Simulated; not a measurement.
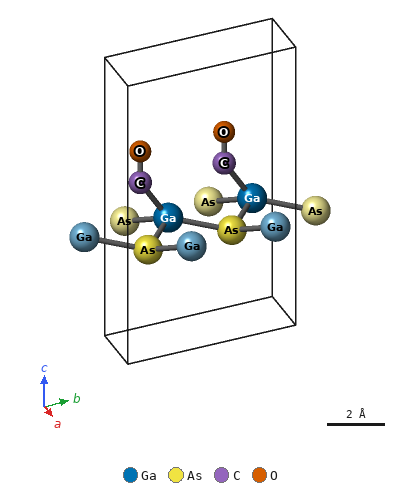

The input geometry (ball-and-stick view of the 1 × 2 repeat of the cell, with the vacuum cut short, seen slightly off an axis; neighbours outside the cell are drawn fainter).

Run report: GaAsCO, geometry relaxation

The run: geometry relaxation of GaAsCO (slab, 4 atoms in the cell). Method and program: DFT PBE+D3(BJ), scalar-relativistic, plane waves, PAW, PAW set soft_1.

The input holds or restrains some coordinates.

## Input file
```yaml
crystal:
  lattice:
    - [4.0241507618, 0.0, 0.0]
    - [-2.0120753809, 3.4850167884, 0.0]
    - [0.0, 0.0, 17.2376031795]
  atoms:
    - { symbol: Ga, position: [0.3333333333, 0.6666666667, 0.2661392731] }
    - { symbol: As, position: [0.6666666667, 0.3333333333, 0.2320508227] }
    - { symbol: C, position: [0.3333333333, 1.3333333333, 0.3554788398] }
    - { symbol: O, position: [0.3333333333, 1.3333333333, 0.4221934514] }
basis:
  ecutwfc: 420
kpoints:
  mp_grid: { grid: [9, 9, 1] }
hamiltonian:
  xc: pbe
  pseudopotentials: { kind: paw, paw: { folder: soft_1 } }
  dispersion: d3bj
scf:
  occupations: { method: gaussian, width: 0.05 }
output:
  forces: true
  eigenvalues: true
relax:
  adjacent_minimum: "off"
  f_tol: 0.025
  max_steps: 30
  constraints: [{ sites: [] }, { sites: [2, 3], fix: xy }]
efield:
  axis: 3
  dipole_correction: true
  ramp_width: 0.04
```

Command:
```bash
dft run input.yaml --threads 1 --pin off --max-ram 3072MiB --backend cpu --events-out ev --progress --plain --runs-dir out
```

## Output
```
Error: invalid value for `relax.constraints`: `sites: []` names no atom of the resolved cell
```

## What the run reported

| quantity | value |
| --- | --- |
| outcome | refused by the program |
| hardware | 1 thread of Intel Xeon @ 2.50GHz (Skylake/Cascade Lake), 32 GiB of memory available, shared host |

## What went wrong

The program refused the input: “invalid value for `relax.constraints`: `sites: []` names no atom of the resolved cell”

Timing: the PBE+D3(BJ) relaxation behind this (4 atoms in its input) lasted 0.17 s of wall time on one thread of Intel Xeon Platinum 8259CL (Skylake/Cascade Lake). The machine was shared, and the program was a development build.
